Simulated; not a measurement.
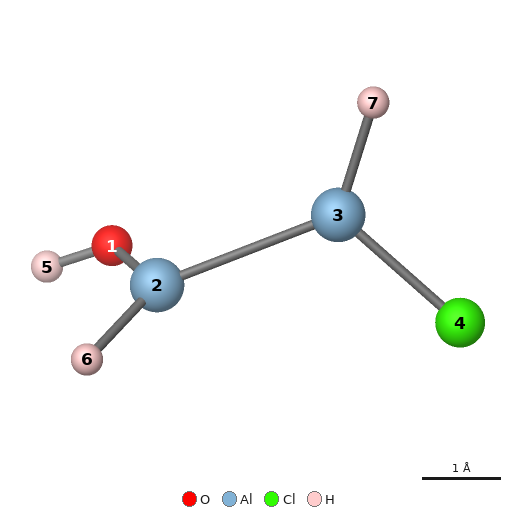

The view is orthographic, and the bar gives the scale. The computed structure is the end point of a PBE0-D4/def2-TZVP optimisation. No frequency run is at hand to confirm it as a minimum.

Give an XYZ file in the frame of the picture: x to the right, y up, z towards the viewer, origin at the mean of the atomic positions.

```xyz
7
Al2ClH3O
O   -1.47   0.14  -1.43
Al  -0.88  -0.37   0.09
Al   1.47   0.54   0.63
Cl   3.05  -0.86   0.49
H   -2.31  -0.13  -1.79
H   -1.79  -1.33   0.97
H    1.93   2.00   1.05
```

Cost: the PBE0-D4/def2-TZVP relaxation behind this (7 atoms in its input) took 2.7 min of wall time on 2 threads of Arm Neoverse V2. The host was shared, so the time is rough. The program was a development build.
